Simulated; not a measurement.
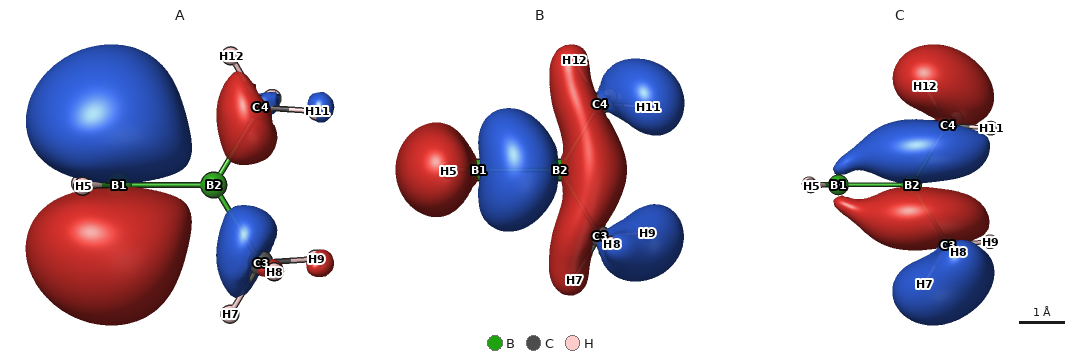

Figure. C2H8B2 (SMILES BB(C)C). Three frontier orbitals at ±0.08 Å⁻³ᐟ² (blue and red are the two phases), in no order.

Geometry: PBE0-D4/def2-TZVP.

Computed with RKS PBE0-D4/def2-TZVPP.

```xyz
12

B    -1.0355    1.4392   -0.1103
B    -0.0707    0.1022   -0.0055
C     0.3809   -0.4654    1.3914
C     0.4256   -0.6438   -1.2996
H    -0.5898    2.5551   -0.1072
H    -2.2317    1.3636   -0.1950
H    -0.2508   -0.2073    2.2436
H     1.3646   -0.0112    1.5844
H     0.5457   -1.5472    1.3776
H    -0.3009   -1.4540   -1.4636
H     1.3956   -1.1317   -1.1632
H     0.4438   -0.0546   -2.2186
```

Order the three orbitals by energy and name them.

C is the HOMO−1 (−8.98 eV). By Hirshfeld shares it lies mainly on C4 (about 25 %), C3 (about 25 %), B2 (about 25 %), H7 (about 5 %) and H12 (about 5 %). B is the HOMO (−7.67 eV). By Hirshfeld shares it lies mainly on B1 (about 30 %), B2 (about 25 %), C3 (about 10 %) and C4 (about 10 %). A is the LUMO (−1.45 eV). By Hirshfeld shares it lies mainly on B1 (about 65 %), H6 (about 10 %) and H5 (about 10 %).

What is the HOMO–LUMO gap?

6.22 eV between the orbital energies.

Timing: the PBE0-D4/def2-TZVPP single point behind this (12 atoms in its input) took 2.7 s on 2 threads of Arm Neoverse V2. Command: `dft run in.yaml --threads 2 --pin off --events-out ev --progress --plain --max-ram 4352MiB`. The host was shared with other jobs. The program was a development build.
